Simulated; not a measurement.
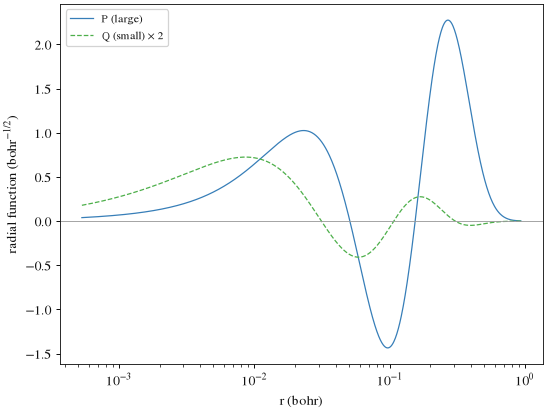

System: the Pu⁶³⁺ ion, configuration [Ar] 3d10 4s2 4p1 (4p1/2: 1). Computed with the in-house radial solver: Dirac Kohn-Sham, PBEsol, spin-unpolarised, spherical densities, finite nucleus.

The plot shows the large and small radial components of one occupied spinor.

Question: Which spinor (n, l, j) is it?

Answer: It is 4p1/2. The spinor has κ = 1: the large component has l = 1 and 2 radial nodes (r = 0.0509 and 0.154 bohr), the small one has l = 0. The small component carries 0.52 % of the norm; ⟨r⟩ = 0.271 bohr and the eigenvalue is −4556 eV. The nodes of P give n − l − 1 and its extent picks the shell; Q has as many nodes as P for κ < 0 and one more for κ > 0.

The run behind this took 0.06 s of wall time on one thread (processor not recorded).
